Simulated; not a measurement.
# BiSbS4: what a guessed cell relaxes into, part 3 of 4

The task: take a trial cell of BiSbS4 to zero force and stress.

DFT PBE, scalar-relativistic, plane waves, PAW.

**5. Final relaxation**

The end of the coarse run is made exact in the group found at a tolerance of 0.06 Å and reduced to its primitive cell.

Input file input.yaml:

```yaml
crystal:
  lattice:
    - [5.803863886, 0.0, 0.0]
    - [-2.901931943, 5.0262935654, 0.0]
    - [0.0, 0.0, 5.648845859]
  atoms:
    - { symbol: Sb, position: [0.0, 0.0, 0.5] }
    - { symbol: Bi, position: [0.0, 0.0, 0.0] }
    - { symbol: S, position: [0.3333333333, 0.6666666667, 0.326340785] }
    - { symbol: S, position: [0.6666666667, 0.3333333333, 0.326340785] }
    - { symbol: S, position: [0.6666666667, 0.3333333333, 0.673659215] }
    - { symbol: S, position: [0.3333333333, 0.6666666667, 0.673659215] }
basis:
  ecutwfc: 420
kpoints:
  mp_grid: { grid: [6, 6, 8] }
hamiltonian:
  xc: pbe
scf:
  occupations: { method: gaussian, width: 0.1 }
output:
  forces: true
  stress: true
  eigenvalues: true
  write_density: true
  write_potential: true
  elf: true
  volumetric_format: npy
relax:
  adjacent_minimum: "off"
  f_tol: 0.01
  max_steps: 80
  cell: { stress_tol: 0.05 }
```

Command:

```sh
> dft run input.yaml --threads 1 --pin off --max-ram 2560MiB --backend cpu --events-out ev --progress --plain --runs-dir out
```

What it wrote:

```text
Warning: RAYON_NUM_THREADS=1 ignored (pool sized by the plan → 1); use --threads N
Engine: dft, x86_64-unknown-linux-gnu
Pseudopotentials: kind: paw
Pseudopotential: Sb, paw, valence charge 15, recommended cutoff 420 eV (normal), Sb.paw
Pseudopotential: Bi, paw, valence charge 15, recommended cutoff 420 eV (normal), Bi.paw
Pseudopotential: S, paw, valence charge 6, recommended cutoff 420 eV (normal), S.paw
Functional definition: PBE
  parameter kappa = 0.804
  parameter beta = 0.06672455060314922
  exchange = pbe_x(kappa = kappa, mu = beta*pi^2/3)
  correlation = pbe_c(beta = beta)
Crystal: 6 atoms, lattice volume = 164.788 Å³
Basis set: ecut = 420 eV, 3259 PW (Γ), exchange–correlation on 80×80×80 points (8 copies of the dense FFT grid, shifted against one another)
Bands: 33, of which v1, the nominal top of the filled ones, is band 27 counted from 1 (26 counted from 0)
Symmetry: 24 space group operations
Space group: P6/mmm (ITA 191), of the structure as read, at distance tolerance 5.5e-5 Å
k-points: 35 of 288
Non-local potential: Sb, projectors of the file, l = 0: 2, l = 1: 2, l = 2: 2, l = 3: 2
Non-local potential: Bi, projectors of the file, l = 0: 2, l = 1: 2, l = 2: 2, l = 3: 2
Non-local potential: S, projectors of the file, l = 0: 2, l = 1: 2, l = 2: 2
PAW form: soft (Blöchl's): semilocal exchange-correlation on the pseudo side does not see the compensation charge
PAW one-centre angular grid: Sb, 590 points (default); XC on 64 Gauss nodes
PAW one-centre angular grid: Bi, 590 points (default); XC on 64 Gauss nodes
PAW one-centre angular grid: S, 110 points (default); XC on 64 Gauss nodes
Initial density: superposition of atomic densities (neutral atoms: chi_scale 0, normalization atom), corrected by the library's trained network
Initial wavefunctions: pseudopotential atomic-orbital guess
Functional: x = pbe(κ = 0.804, μ = 0.2195149727645171), c = pbe(β = 0.06672455060314922)
SCF iter   1: F=—  HF=-22485.910526 eV  |F-HF|=—  |Δ(HF+E_count)|=         —  Δρ=8.38e-3  dr2=3.80e-1  ethr=1.77e-3  ⟨swp⟩=8.7  Hψ=5568  notcnv=0
preconditioner: auto → LDOS  [metal: Δε(μ)=0.027 eV  Ē_g=7.825 eV  σ=0.100 eV  W_gap=0.15  n_scr=28 (ndim 8)  ℏωp=16.9 eV  f_vac=0.011  D(μ)=4.81/eV (n_scr^D=28)  β→1.0]
SCF iter   2: F=—  HF=-22485.849281 eV  |F-HF|=—  |Δ(HF+E_count)|=   6.12e-2  Δρ=2.29e-3  dr2=1.79e-2  ethr=7.04e-4  ⟨swp⟩=2.6  Hψ=1571  notcnv=0  defer=8
SCF iter   3: F=—  HF=-22485.848443 eV  |F-HF|=—  |Δ(HF+E_count)|=   8.38e-4  Δρ=1.56e-3  dr2=6.98e-3  ethr=3.31e-5  ⟨swp⟩=2.5  Hψ=2089  notcnv=0  defer=9
SCF iter   4: F=—  HF=-22485.846604 eV  |F-HF|=—  |Δ(HF+E_count)|=   1.84e-3  Δρ=3.23e-4  dr2=4.02e-4  ethr=1.29e-5  ⟨swp⟩=2.0  Hψ=1608  notcnv=0  defer=8
SCF iter   5: F=—  HF=-22485.846542 eV  |F-HF|=—  |Δ(HF+E_count)|=   6.21e-5  Δρ=9.44e-5  dr2=1.71e-5  ethr=7.44e-7  ⟨swp⟩=2.0  Hψ=1583  notcnv=0  defer=8
SCF iter   6: F=—  HF=-22485.846697 eV  |F-HF|=—  |Δ(HF+E_count)|=   1.55e-4  Δρ=2.62e-5  dr2=1.29e-6  ethr=3.16e-8  ⟨swp⟩=2.0  Hψ=1654  notcnv=0  defer=8
SCF iter   7: F=-22485.846698 eV  HF=-22485.846698 eV  |F-HF|=1.47e-8  |Δ(HF+E_count)|=   7.79e-7  Δρ=5.48e-6  dr2=4.15e-8  ethr=1.85e-10  ⟨swp⟩=11.8  Hψ=9922  notcnv=0
SCF 1 converged in 7 iterations: F = -22485.846698 eV  dr2 = 4.15e-8
relax step   1: F+E_penalty+E_count = -22485.84669785 eV  Δ(F+E_penalty+E_count) = +0.000e0 eV  max|allowed force component| = 1.653e-2 eV/Å  Δτ_max = 0.0000 Å  P = +0.277 GPa  Ω = 164.788 Å³  (7 SCF iters, dr2 threshold 1.00e-7 eV, accepted)
Crystal: 6 atoms, lattice volume = 165.308 Å³
Initial density: handed on by an earlier stage of this run
Initial wavefunctions: those handed on with the density
iter 1 solved again at ethr=2.38e-5 eV; its pass at ethr=3.10e-3 eV (dr2=1.28e-2 eV) is discarded
SCF iter   1: F=—  HF=-22485.865276 eV  |F-HF|=—  |Δ(HF+E_count)|=         —  Δρ=1.82e-3  dr2=1.29e-2  ethr=2.38e-5  ⟨swp⟩=1.4  Hψ=7035  notcnv=0
preconditioner: auto → LDOS  [metal: Δε(μ)=0.037 eV  Ē_g=7.817 eV  σ=0.100 eV  W_gap=0.20  n_scr=28 (ndim 8)  ℏωp=16.8 eV  f_vac=0.015  D(μ)=3.97/eV (n_scr^D=20)  β→1.0]
SCF iter   2: F=—  HF=-22485.863911 eV  |F-HF|=—  |Δ(HF+E_count)|=   1.37e-3  Δρ=6.22e-4  dr2=2.46e-3  ethr=2.38e-5  ⟨swp⟩=1.9  Hψ=1365  notcnv=0
SCF iter   3: F=—  HF=-22485.863602 eV  |F-HF|=—  |Δ(HF+E_count)|=   3.09e-4  Δρ=2.25e-4  dr2=2.92e-4  ethr=4.55e-6  ⟨swp⟩=2.1  Hψ=1516  notcnv=0
SCF iter   4: F=—  HF=-22485.863623 eV  |F-HF|=—  |Δ(HF+E_count)|=   2.08e-5  Δρ=8.67e-5  dr2=2.11e-5  ethr=5.41e-7  ⟨swp⟩=2.0  Hψ=1535  notcnv=0
SCF iter   5: F=—  HF=-22485.863618 eV  |F-HF|=—  |Δ(HF+E_count)|=   4.76e-6  Δρ=2.00e-5  dr2=9.68e-7  ethr=3.91e-8  ⟨swp⟩=2.0  Hψ=1638  notcnv=0
SCF iter   6: F=-22485.863618 eV  HF=-22485.863618 eV  |F-HF|=1.98e-8  |Δ(HF+E_count)|=   2.98e-7  Δρ=5.53e-6  dr2=5.36e-8  ethr=1.11e-9  ⟨swp⟩=11.8  Hψ=9293  notcnv=0
SCF 2 converged in 6 iterations: F = -22485.863618 eV  dr2 = 5.36e-8
relax step   2: F+E_penalty+E_count = -22485.86361835 eV  Δ(F+E_penalty+E_count) = -1.692e-2 eV  max|allowed force component| = 1.218e-1 eV/Å  Δτ_max = 0.0183 Å  P = -0.074 GPa  Ω = 165.308 Å³  energy of the carried Pulay correction = -5.141e-5 eV  (6 SCF iters, dr2 threshold 6.00e-7 eV, accepted)
Crystal: 6 atoms, lattice volume = 162.938 Å³
Basis set: ecut = 420 eV, 3235 PW (Γ), exchange–correlation on 80×80×80 points (8 copies of the dense FFT grid, shifted against one another)
iter 1 solved again at ethr=3.58e-6 eV; its pass at ethr=3.10e-3 eV (dr2=1.93e-3 eV) is discarded
SCF iter   1: F=—  HF=-22485.866817 eV  |F-HF|=—  |Δ(HF+E_count)|=         —  Δρ=6.15e-4  dr2=1.95e-3  ethr=3.58e-6  ⟨swp⟩=2.8  Hψ=6860  notcnv=0
preconditioner: auto → LDOS  [metal: Δε(μ)=0.037 eV  Ē_g=7.828 eV  σ=0.100 eV  W_gap=0.20  n_scr=28 (ndim 8)  ℏωp=17.0 eV  f_vac=0.013  D(μ)=3.91/eV (n_scr^D=20)  β→1.0]
SCF iter   2: F=—  HF=-22485.866644 eV  |F-HF|=—  |Δ(HF+E_count)|=   1.73e-4  Δρ=3.11e-4  dr2=6.32e-4  ethr=3.58e-6  ⟨swp⟩=2.0  Hψ=1573  notcnv=0
SCF iter   3: F=—  HF=-22485.866545 eV  |F-HF|=—  |Δ(HF+E_count)|=   9.81e-5  Δρ=1.12e-4  dr2=5.17e-5  ethr=1.17e-6  ⟨swp⟩=2.0  Hψ=1589  notcnv=0
SCF iter   4: F=—  HF=-22485.866597 eV  |F-HF|=—  |Δ(HF+E_count)|=   5.17e-5  Δρ=3.16e-5  dr2=2.87e-6  ethr=9.58e-8  ⟨swp⟩=2.0  Hψ=1639  notcnv=0
SCF iter   5: F=-22485.866597 eV  HF=-22485.866597 eV  |F-HF|=1.31e-8  |Δ(HF+E_count)|=   3.98e-7  Δρ=6.63e-6  dr2=1.06e-7  ethr=1.11e-9  ⟨swp⟩=12.3  Hψ=10037  notcnv=0
SCF 3 converged in 5 iterations: F = -22485.866597 eV  dr2 = 1.06e-7
  Residual-converged pass: ⟨swp⟩=1.0  Hψ=1295  notcnv=0  max |occ|·‖R‖ = 7.0e-9 eV (tolerance 1.0e-8 eV)  dr2=1.06e-7  dr2_onsite=7.84e-10  max |Δocc| = 1.7e-10
relax step   3: F+E_penalty+E_count = -22485.86659675 eV  Δ(F+E_penalty+E_count) = -2.978e-3 eV  max|allowed force component| = 1.037e-1 eV/Å  Δτ_max = 0.0025 Å  P = +0.133 GPa  Ω = 162.938 Å³  energy of the carried Pulay correction = +1.842e-4 eV  (5 SCF iters, dr2 threshold 6.00e-7 eV, accepted)
Crystal: 6 atoms, lattice volume = 162.579 Å³
iter 1 solved again at ethr=1.46e-6 eV; its pass at ethr=3.10e-3 eV (dr2=7.89e-4 eV) is discarded
SCF iter   1: F=—  HF=-22485.867215 eV  |F-HF|=—  |Δ(HF+E_count)|=         —  Δρ=6.15e-4  dr2=1.05e-3  ethr=1.46e-6  ⟨swp⟩=2.0  Hψ=6059  notcnv=0
preconditioner: auto → LDOS  [metal: Δε(μ)=0.019 eV  Ē_g=7.794 eV  σ=0.100 eV  W_gap=0.11  n_scr=28 (ndim 8)  ℏωp=17.0 eV  f_vac=0.013  D(μ)=3.93/eV (n_scr^D=20)  β→1.0]
SCF iter   2: F=—  HF=-22485.867043 eV  |F-HF|=—  |Δ(HF+E_count)|=   1.72e-4  Δρ=2.90e-4  dr2=3.30e-4  ethr=1.46e-6  ⟨swp⟩=2.0  Hψ=1752  notcnv=0
SCF iter   3: F=—  HF=-22485.867068 eV  |F-HF|=—  |Δ(HF+E_count)|=   2.52e-5  Δρ=1.38e-4  dr2=8.58e-5  ethr=6.11e-7  ⟨swp⟩=2.0  Hψ=1706  notcnv=0
SCF iter   4: F=—  HF=-22485.867055 eV  |F-HF|=—  |Δ(HF+E_count)|=   1.33e-5  Δρ=5.21e-5  dr2=8.73e-6  ethr=1.59e-7  ⟨swp⟩=2.0  Hψ=1460  notcnv=0
SCF iter   5: F=-22485.867053 eV  HF=-22485.867053 eV  |F-HF|=2.27e-7  |Δ(HF+E_count)|=   1.76e-6  Δρ=1.23e-5  dr2=4.09e-7  ethr=1.11e-9  ⟨swp⟩=10.1  Hψ=9564  notcnv=0
SCF 4 converged in 5 iterations: F = -22485.867053 eV  dr2 = 4.09e-7
relax step   4: F+E_penalty+E_count = -22485.86705320 eV  Δ(F+E_penalty+E_count) = -4.564e-4 eV  max|allowed force component| = 6.919e-2 eV/Å  Δτ_max = 0.0040 Å  P = -0.132 GPa  Ω = 162.579 Å³  energy of the carried Pulay correction = +2.202e-4 eV  (5 SCF iters, dr2 threshold 6.00e-7 eV, accepted)
Crystal: 6 atoms, lattice volume = 162.401 Å³
iter 1 solved again at ethr=1.89e-7 eV; its pass at ethr=3.10e-3 eV (dr2=1.02e-4 eV) is discarded
SCF iter   1: F=—  HF=-22485.867306 eV  |F-HF|=—  |Δ(HF+E_count)|=         —  Δρ=1.87e-4  dr2=1.03e-4  ethr=1.89e-7  ⟨swp⟩=2.9  Hψ=5813  notcnv=0
preconditioner: auto → LDOS  [metal: Δε(μ)=0.028 eV  Ē_g=7.809 eV  σ=0.100 eV  W_gap=0.16  n_scr=28 (ndim 8)  ℏωp=17.0 eV  f_vac=0.013  D(μ)=3.96/eV (n_scr^D=20)  β→1.0]
SCF iter   2: F=—  HF=-22485.867361 eV  |F-HF|=—  |Δ(HF+E_count)|=   5.47e-5  Δρ=8.17e-5  dr2=1.93e-5  ethr=1.89e-7  ⟨swp⟩=2.0  Hψ=1751  notcnv=0
SCF iter   3: F=—  HF=-22485.867357 eV  |F-HF|=—  |Δ(HF+E_count)|=   4.21e-6  Δρ=3.98e-5  dr2=6.42e-6  ethr=3.58e-8  ⟨swp⟩=2.0  Hψ=1752  notcnv=0
SCF iter   4: F=—  HF=-22485.867355 eV  |F-HF|=—  |Δ(HF+E_count)|=   1.28e-6  Δρ=1.11e-5  dr2=3.85e-7  ethr=1.19e-8  ⟨swp⟩=2.0  Hψ=1513  notcnv=0
SCF iter   5: F=-22485.867355 eV  HF=-22485.867355 eV  |F-HF|=9.36e-9  |Δ(HF+E_count)|=   7.07e-8  Δρ=2.88e-6  dr2=2.16e-8  ethr=5.54e-10  ⟨swp⟩=10.5  Hψ=8486  notcnv=0
SCF 5 converged in 5 iterations: F = -22485.867355 eV  dr2 = 2.16e-8
relax step   5: F+E_penalty+E_count = -22485.86735524 eV  Δ(F+E_penalty+E_count) = -3.020e-4 eV  max|allowed force component| = 1.799e-3 eV/Å  Δτ_max = 0.0015 Å  P = -0.000 GPa  Ω = 162.401 Å³  energy of the carried Pulay correction = +2.380e-4 eV  (5 SCF iters, dr2 threshold 2.99e-7 eV, accepted)
Initial wavefunctions: pseudopotential atomic-orbital guess (no wavefunctions were taken with the density)
iter 1 solved again at ethr=2.42e-7 eV; its pass at ethr=3.10e-3 eV (dr2=1.31e-4 eV) is discarded
SCF iter   1: F=—  HF=-22485.867034 eV  |F-HF|=—  |Δ(HF+E_count)|=         —  Δρ=4.94e-5  dr2=2.00e-7  ethr=2.42e-7  ⟨swp⟩=3.1  Hψ=8618  notcnv=0
preconditioner: auto → LDOS  [metal: Δε(μ)=0.027 eV  Ē_g=7.810 eV  σ=0.100 eV  W_gap=0.15  n_scr=28 (ndim 8)  ℏωp=17.0 eV  f_vac=0.014  D(μ)=3.95/eV (n_scr^D=20)  β→1.0]
SCF iter   2: F=—  HF=-22485.867157 eV  |F-HF|=—  |Δ(HF+E_count)|=   1.24e-4  Δρ=4.13e-6  dr2=3.39e-8  ethr=3.71e-10  ⟨swp⟩=3.3  Hψ=2649  notcnv=0
SCF iter   3: F=—  HF=-22485.867157 eV  |F-HF|=—  |Δ(HF+E_count)|=   4.23e-9  Δρ=1.69e-6  dr2=6.56e-9  ethr=6.28e-11  ⟨swp⟩=2.0  Hψ=2102  notcnv=0
SCF iter   4: F=—  HF=-22485.867157 eV  |F-HF|=—  |Δ(HF+E_count)|=   1.62e-9  Δρ=3.58e-7  dr2=1.96e-10  ethr=1.21e-11  ⟨swp⟩=2.1  Hψ=1708  notcnv=0
SCF iter   5: F=—  HF=-22485.867157 eV  |F-HF|=—  |Δ(HF+E_count)|=  2.87e-10  Δρ=1.30e-7  dr2=6.21e-11  ethr=1.00e-12  ⟨swp⟩=8.6  Hψ=6820  notcnv=0
SCF iter   6: F=-22485.867157 eV  HF=-22485.867157 eV  |F-HF|=3.64e-12  |Δ(HF+E_count)|=  3.64e-11  Δρ=5.18e-8  dr2=5.69e-12  ethr=1.00e-12  ⟨swp⟩=6.5  Hψ=5492  notcnv=0
SCF 6 converged in 6 iterations: F = -22485.867157 eV  dr2 = 5.69e-12
relax step   6: F+E_penalty+E_count = -22485.86715716 eV  Δ(F+E_penalty+E_count) = +1.981e-4 eV  max|allowed force component| = 1.757e-3 eV/Å  Δτ_max = 0.0000 Å  P = -0.001 GPa  Ω = 162.401 Å³  stress off target by 3.81e-3 GPa  SCF on the basis re-selected at this cell (its energy is not comparable with the rows above)  (6 SCF iters)
basis re-selected at this cell: Δ(F+E_penalty+E_count) = +1.981e-4 eV, ΔP = -0.000 GPa vs the last step (what re-selecting the basis moved, of the pressure what is left beyond the Pulay correction that the steps carried, after the strain that the cell walked since its last selection, with what the two solves' SCF thresholds leave and, on support functions, any second-order correction that the steps lacked; it is no measure of the basis error at this ecutwfc). This SCF's stress stands 3.81e-3 GPa from its target on what of the cell is left free (relax.cell.stress_tol is 5.00e-2 GPa) and its largest allowed force component is 1.76e-3 eV/Å (relax.f_tol is 1.00e-2 eV/Å): within both
SCF converged after 6 iterations
Free energy (F): -22485.867157 eV
Harris-Foulkes:  -22485.867157 eV  (|F-HF|=3.64e-12)
Internal energy: -22485.847412 eV  (E = F + TS)
E sigma→0 (E₀):  -22485.857284 eV
Entropy (-TS):   -0.019745 eV (-3.291 meV/atom)
Fermi energy:    6.518347 eV
--- Per-component energies (eV) ---
  E_band       = -382.249350
  E_kinetic    = 926.579857
  E_local      = -4236.643169  (includes V_loc(G=0)·N_el)
  E_nonlocal   = 1037.022519
  E_hartree    = 1635.172309
  E_xc         = -672.029690
  E_vxc        = -581.847228  (∫ρ·V_xc dr)
  E_paw        = -17637.875682  (= ΣΔE_a)
  E_vpaw       = -797.705422  (= ΣTr[D̂ρ^β])
  E_aug_tail   = -0.000437  (compensation charges beyond the density's cutoff)
  E_ewald      = -3538.073118
  E_smearing   = -0.019745  (= −TS)
  E_closure    = -0.000000  (closes the sum)
  Σ components = -22485.867157   (vs F -22485.867157, Δ=0.00e0)
--- Forces (eV/Å), atoms counted from 1 ---
  atom   1  Sb     0.00000000     0.00000000     0.00000000
  atom   2  Bi     0.00000000     0.00000000     0.00000000
  atom   3  S      0.00000000    -0.00000000     0.00175714
  atom   4  S     -0.00000000     0.00000000     0.00175714
  atom   5  S      0.00000000     0.00000000    -0.00175714
  atom   6  S      0.00000000    -0.00000000    -0.00175714
  max |Σ_I F_I| component: 6.36e-18 eV/Å
--- Stress (GPa, compression-positive) ---
        0.000889       0.000000       0.000000
        0.000000       0.000889       0.000000
        0.000000       0.000000      -0.003813
  P = ⅓ Tr σ = -0.0007 GPa (-0.007 kbar)
--- Band table (eV; the first three rows and the last of 35) ---
  k-point 0: bands = ["-22.9956", "-22.9956", "-22.9361", "-22.9196", "-22.9196", "-16.3284", "-16.2677", "-16.2677", "-16.2661", "-16.2661", "-9.5588", "-8.6816", "-4.7638", "-4.5432", "-3.5045", "-0.9924", "1.0780", "1.4556", "1.4556", "1.7238", "2.2353", "2.2353", "2.6472", "4.9520", "4.9520", "6.4379", "6.4379", "6.4631", "6.4631", "7.9922", "7.9922", "10.4051", "11.2650"]
  k-point 1: bands = ["-22.9956", "-22.9956", "-22.9350", "-22.9195", "-22.9195", "-16.3300", "-16.2681", "-16.2681", "-16.2661", "-16.2661", "-9.5512", "-8.6777", "-4.8809", "-4.4061", "-3.5354", "-1.2560", "1.0642", "1.4676", "1.4676", "1.8087", "2.2702", "2.2702", "3.2099", "4.9022", "4.9022", "5.9752", "5.9752", "6.8480", "6.8480", "8.0364", "8.0364", "9.8623", "10.9380"]
  k-point 2: bands = ["-22.9956", "-22.9956", "-22.9321", "-22.9192", "-22.9192", "-16.3340", "-16.2689", "-16.2689", "-16.2661", "-16.2661", "-9.5324", "-8.6683", "-5.0489", "-4.1552", "-3.6076", "-1.8451", "1.2187", "1.4975", "1.4975", "2.0191", "2.3613", "2.3613", "4.4388", "4.7849", "4.7849", "5.5104", "5.5104", "7.1342", "7.1342", "8.1168", "8.1168", "8.9392", "10.2764"]
  k-point 34: bands = ["-22.9956", "-22.9956", "-22.9280", "-22.9190", "-22.9190", "-16.3394", "-16.2703", "-16.2703", "-16.2660", "-16.2660", "-9.0782", "-9.0782", "-4.2867", "-4.2867", "-4.2578", "-3.2822", "1.6808", "1.6808", "1.9763", "2.2757", "2.2757", "4.0616", "4.3874", "4.7111", "4.7111", "7.1199", "7.1199", "7.1450", "7.1794", "7.1794", "7.6459", "7.7806", "9.3432"]
--- Relaxed structure (5 steps of the walk, 5 accepted, 1 SCFs on fresh bases) ---
  F+E_penalty+E_count = -22485.86715716 eV   max|allowed force component| = 1.757e-3 eV/Å   (the final SCF, on the basis selected at the relaxed cell)
  cell:  # Å, volume = 162.4010 Å³
    - [5.708076333407695, 2.4466059031713535e-32, -2.540902528144067e-19]
    - [-2.8540381667038477, 4.943339111471797, 1.2704512640720192e-19]
    - [-2.4730364126608065e-19, -1.5875055992783012e-33, 5.755440057551806]
  atoms:
    - { symbol: Sb, position: [1.1134282490988707e-34, -1.4635003568292392e-35, 0.49999999999999994] }
    - { symbol: Bi, position: [-8.445929320514086e-35, 4.1244100965187674e-35, 1.0236447817701654e-19] }
    - { symbol: S, position: [0.3333333333333333, 0.6666666666666666, 0.32868317166544103] }
    - { symbol: S, position: [0.6666666666666666, 0.3333333333333333, 0.32868317166544103] }
    - { symbol: S, position: [0.6666666666666666, 0.3333333333333333, 0.671316828334559] }
    - { symbol: S, position: [0.3333333333333333, 0.6666666666666666, 0.671316828334559] }
```

Run time: 82 s. Hardware: 1 thread of Intel Xeon Platinum 8259CL at 2.50GHz (Skylake/Cascade Lake), shared host; peak memory 0.56 GiB.

Relaxation path:

```
step  energy from step 1 (eV/cell)  largest force component (eV/Å)  pressure (GPa)  volume (Å³)
   1                        0.0000                          0.0165            0.28       164.79
   2                       -0.0169                          0.1218           -0.07       165.31
   3                       -0.0199                          0.1037            0.13       162.94
   4                       -0.0204                          0.0692           -0.13       162.58
   5                       -0.0207                          0.0018            0.00       162.40
   6                       -0.0205                          0.0018            0.00       162.40
```

Step 1 is the start. Step 6 repeats the geometry before it on a plane-wave basis chosen anew for that cell, so its energy need not be comparable with the rows above.

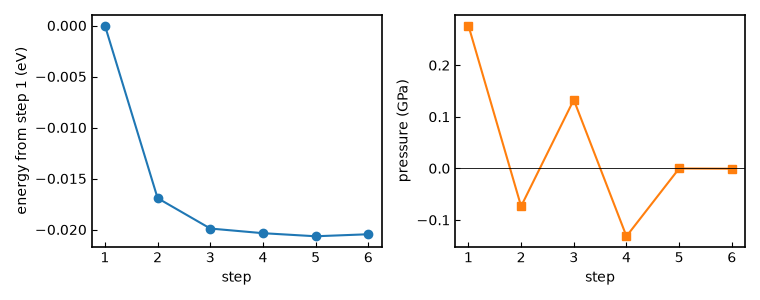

Energy and pressure along the relaxation.

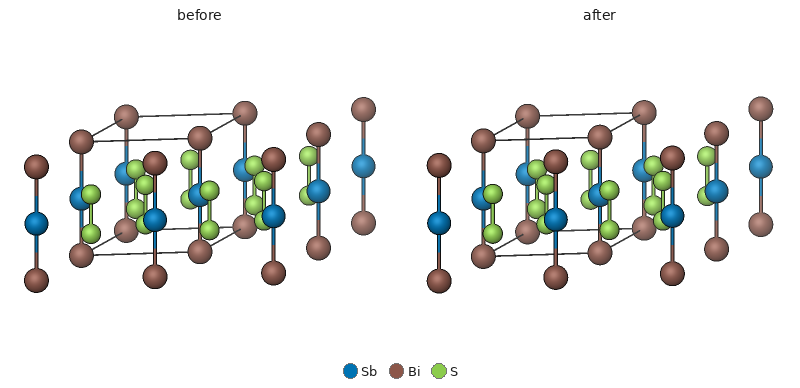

Before and after, at one scale.

|  | before | after | change |
| --- | --- | --- | --- |
| a (Å) | 5.804 | 5.708 | -1.7 % |
| b (Å) | 5.804 | 5.708 | -1.7 % |
| c (Å) | 5.649 | 5.755 | +1.9 % |
| volume (Å³/atom) | 27.46 | 27.07 | -1.4 % |
| shortest distance (Å) | 1.962 | 1.972 | +0.5 % |
| space group (0.01 Å) | P6/mmm | P6/mmm | same |

Forces and stress were held to the start's 24 operations: a distortion of lower symmetry was not tested.

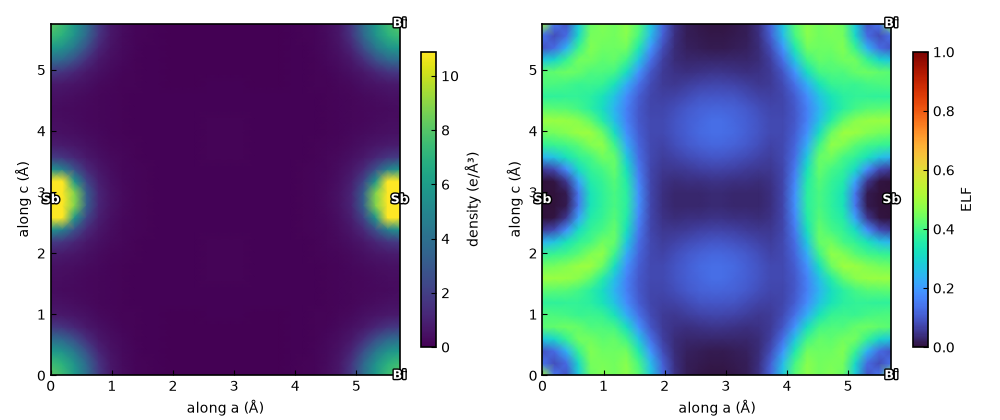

Density (left) and ELF (right) in a lattice plane of the grid's cell (edges 5.71 and 5.76 Å, at 0.000 of the third edge), which holds Sb and Bi. Only atoms in the plane are labelled; the density scale stops at 10.88 e/Å³. Both are smooth fields of the valence electrons: close to the nuclei they are not physical.

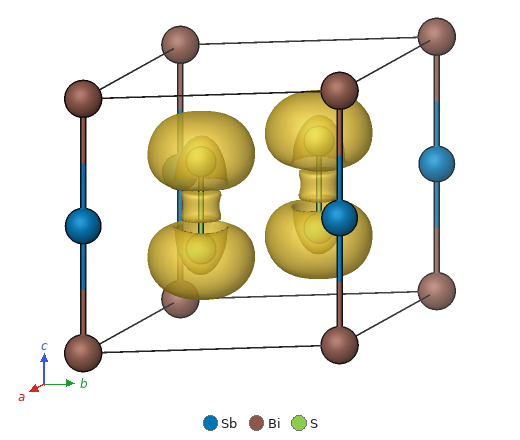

Surface of ELF = 0.74, drawn in one cell.

The highest ELF values outside the cores: 0.91 beside S, off the lines to its neighbours, 0.8 Å from S; 0.80 on the S–S line, 0.9 Å from S; 0.49 beside Sb, off the lines to its neighbours, 1.3 Å from Sb.

(Continued in part 4 of 4.)
